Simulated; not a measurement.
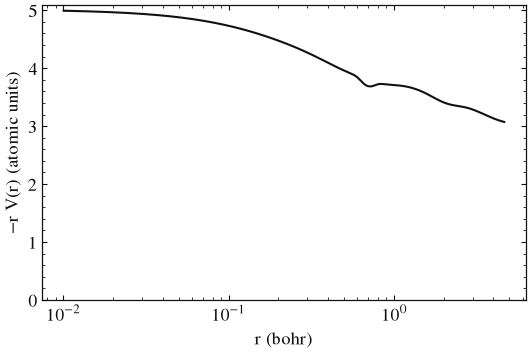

The plot shows the screened charge −r V(r) of the Kohn-Sham potential for an atom or ion. Level of theory: non-relativistic Kohn-Sham, PBEsol, spin-unpolarised, spherical densities, point nucleus. Computed with the in-house radial solver.

### Estimate the nuclear charge and the net charge, and name the species.

The curve was computed for B³⁺ (Z = 5) in 1s1 2s1. Close to the nucleus it reaches 4.99, near the nuclear charge 5. It falls through 4, midway between the nuclear and the ionic charge, at r = 0.47 bohr, and stands at 3.07 at the end of the plot (r = 4.7 bohr); the net charge is +3. The exact potential would level off one unit above the net charge. The configuration can't be read off this curve.

Run time: the run behind this took 0.05 s of wall time on one thread (processor not recorded).
